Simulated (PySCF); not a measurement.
**CH₃NOSi (SMILES N#C[SiH2]O): density, localisation and related maps**

The calculation's input:

```
{"job": {"kind": "uv", "xc": "PBE0", "basis": "def2-SVPD", "dynamic": true, "nstates": 6, "ntriplets": 0}, "charge": 0, "multiplicity": 1}
N      2.521343    -0.691549     0.140971
C      1.449878    -0.261414     0.031098
Si    -0.286992     0.407297    -0.115637
O     -1.340310    -0.828471    -0.416014
H     -0.327148     1.316558    -1.282011
H     -0.548287     1.113408     1.167815
H     -1.390719    -1.553605     0.213911
```

Command:

```sh
OMP_NUM_THREADS=1 python probes_run.py task.json out
```

Geometry: PBE0-D3(BJ)/def2-SVP.

Theory: PySCF 2.14.0, PBE0/def2-SVPD, SCF density, gas phase.

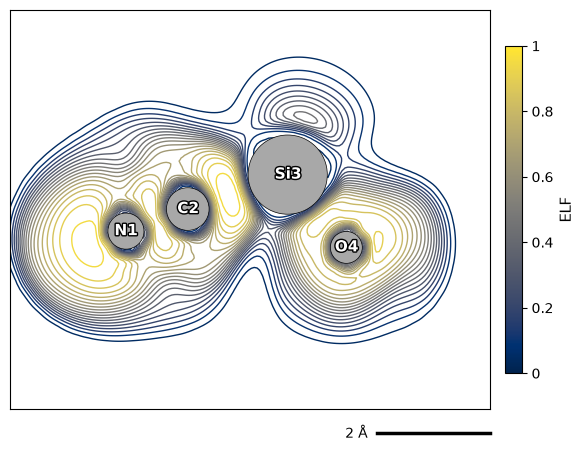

Figure 1. ELF on the plane of atoms C2, Si3 and O4. Grey discs cover the atomic cores.

Interpret the plot.

Answer. The section cuts through N, C, Si and O sites.
C–N (1.16 Å): the ELF peaks at about 0.85 between the atoms (a short, multiple covalent bond).
Si–O (1.65 Å): the ELF peaks at about 0.85 between the atoms (a shared but strongly polarised pair).
C–Si (1.87 Å): the ELF peaks at about 1 between the atoms, as expected for a shared electron pair.
The ELF also peaks beside O4 and N1, away from the bonds: lone-pair regions.

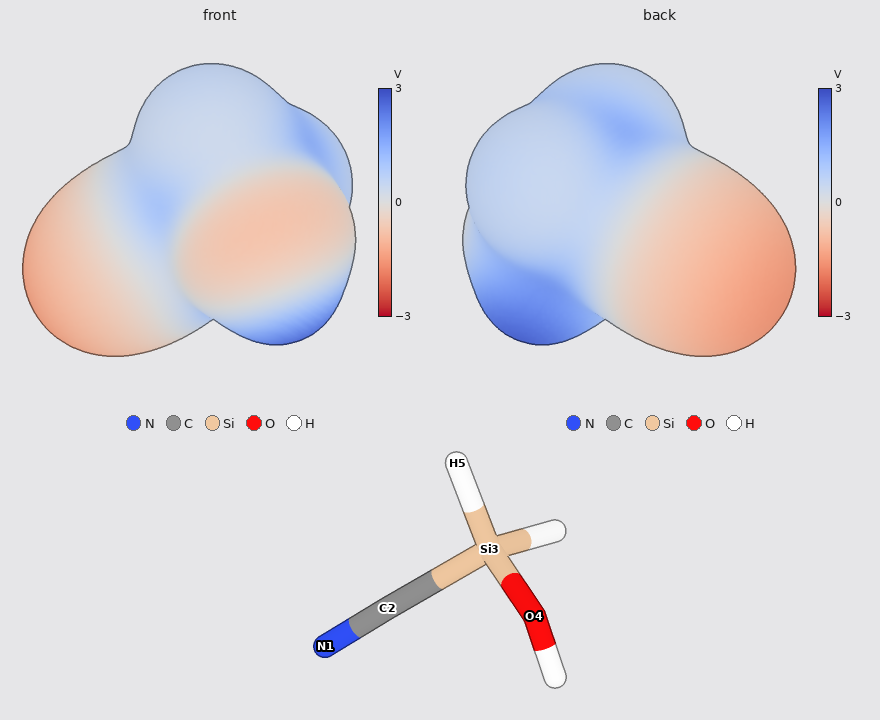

Figure 2. The electrostatic potential painted on the density surface at 0.001 e/bohr³, seen from the front and from behind; red is negative and blue positive. The bare structure is drawn below in the same view.

Where is the surface potential most negative and most positive?

Answer. The most negative region (about −1.5 V) lies over N1, the most positive (about +2.5 V) over H7. N1 is a likely acceptor of a hydrogen bond.

What dipole moment does the calculation give?

Answer. Its dipole moment is 3.05 D.

The TDDFT PBE0/def2-SVPD run behind this (7 atoms in its input) took 24 s (wall time) on one thread (processor not recorded).
